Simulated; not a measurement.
```json
{"atom": "C", "x (Å)": "-1.0163", "y (Å)": "1.3892", "z (Å)": "-0.2229"}
{"atom": "Ge", "x (Å)": "-0.3385", "y (Å)": "-0.2914", "z (Å)": "0.4816"}
{"atom": "C", "x (Å)": "-1.8318", "y (Å)": "-1.3714", "z (Å)": "1.0992"}
{"atom": "Se", "x (Å)": "0.8123", "y (Å)": "-1.4584", "z (Å)": "-1.2107"}
{"atom": "Ge", "x (Å)": "2.5908", "y (Å)": "0.0836", "z (Å)": "-1.1136"}
{"atom": "H", "x (Å)": "-1.6015", "y (Å)": "1.9087", "z (Å)": "0.5632"}
{"atom": "H", "x (Å)": "-0.1674", "y (Å)": "2.0305", "z (Å)": "-0.5353"}
{"atom": "H", "x (Å)": "-1.6686", "y (Å)": "1.1860", "z (Å)": "-1.0967"}
{"atom": "H", "x (Å)": "0.6163", "y (Å)": "-0.0109", "z (Å)": "1.6697"}
{"atom": "H", "x (Å)": "-2.5176", "y (Å)": "-1.5717", "z (Å)": "0.2506"}
{"atom": "H", "x (Å)": "-1.4506", "y (Å)": "-2.3320", "z (Å)": "1.5023"}
{"atom": "H", "x (Å)": "-2.3776", "y (Å)": "-0.8254", "z (Å)": "1.8957"}
{"atom": "H", "x (Å)": "3.0925", "y (Å)": "0.2050", "z (Å)": "0.3481"}
{"atom": "H", "x (Å)": "3.7493", "y (Å)": "-0.4106", "z (Å)": "-2.0169"}
{"atom": "H", "x (Å)": "2.1087", "y (Å)": "1.4687", "z (Å)": "-1.6143"}
```

Theory: SCF PBE0, Gaussian basis.

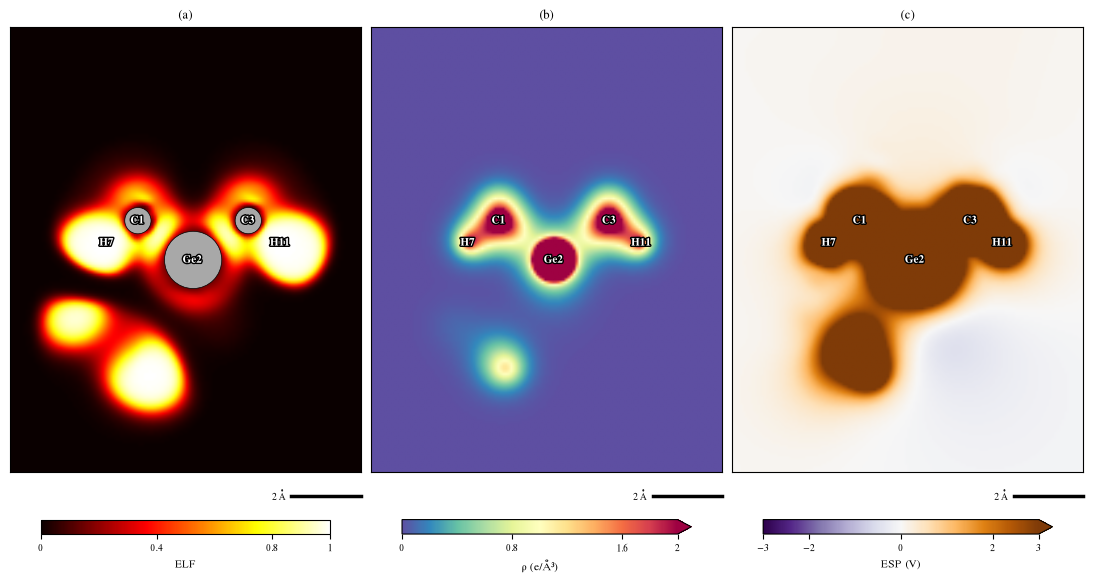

C₂H₁₀Ge₂Se (SMILES [CH3][GeH]([CH3])[Se][GeH3]). (a) ELF; (b) electron density; (c) electrostatic potential on the plane of atoms Ge2, C3 and H11. Grey discs cover the atomic cores in the ELF map.

**Describe what can be read from this map.**

The plane passes through C, Ge and H nuclei. C–Ge (1.94 Å): ρ is about 0.9 e/Å³ halfway; the ELF peaks at about 0.90 in the valence shell of C, 0.7 Å from its nucleus, and is about 0.70 at the midpoint. C–H (1.11 Å): ρ is about 1.8 e/Å³ halfway; the ELF climbs to about 1 towards the hydrogen, as it does in any bond to H: an ordinary covalent bond to hydrogen. Outside the dense part of the molecule the potential is most negative (−0.5 V) near Se4, which lies off the plane.

Run time: the run behind this (15 atoms in its input) took 13 s (wall time) on one thread of Intel Xeon Platinum 8375C (Ice Lake). The host was shared with other jobs. The program was a development build.
